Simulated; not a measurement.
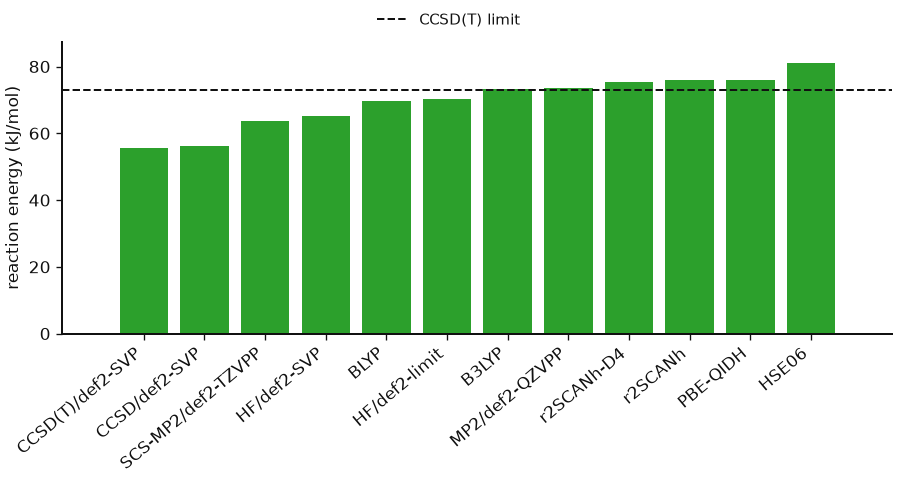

Electronic reaction energy of CdHSF ([F][Cd][SH]) + SiH₄O (O[SiH3]) → CdSiH₃OF ([F][Cd][O][SiH3]) + H₂S (S) (SMILES in brackets) at several levels (functionals in def2-TZVPP unless a basis is named), isolated molecules at PBE0-D4 triple-zeta geometries, minima by their frequencies, no zero-point or thermal terms. The line is frozen-core CCSD(T) at the basis limit (MP2 extrapolated from triple and quadruple zeta, plus CCSD(T) less MP2 in a smaller set). PBE-QIDH holds a correlation term that converges slowly with the basis, so part of the distance to the limit is basis error. No dispersion term is added to BLYP, B3LYP, r2SCANh, PBE-QIDH and HSE06. The distance of CCSD(T)/def2-SVP, CCSD/def2-SVP, SCS-MP2/def2-TZVPP, HF/def2-SVP and MP2/def2-QZVPP to the limit includes basis error. Core potentials past Kr. The limit lies 8.2 kJ/mol from CCSD(T)/def2-TZVPP, so the line itself is uncertain by a part of that.

Q: What range do the values span, the line included?

A: From 55.7 kJ/mol (CCSD(T)/def2-SVP) to 81.0 kJ/mol (HSE06).

Q: What do zero-point energy and temperature add?

A: Zero-point change −8.0 kJ/mol; at 298.15 K and 1 bar the CCSD(T) limit plus thermal terms gives an enthalpy of reaction of 66.5 and a free energy of 66.9 kJ/mol (harmonic PBE0-D4 modes, ideal gas).

Known limits of this run: outer-core shells are correlated without core-valence functions, which makes the correlated values less sure; one conformer of each flexible molecule.
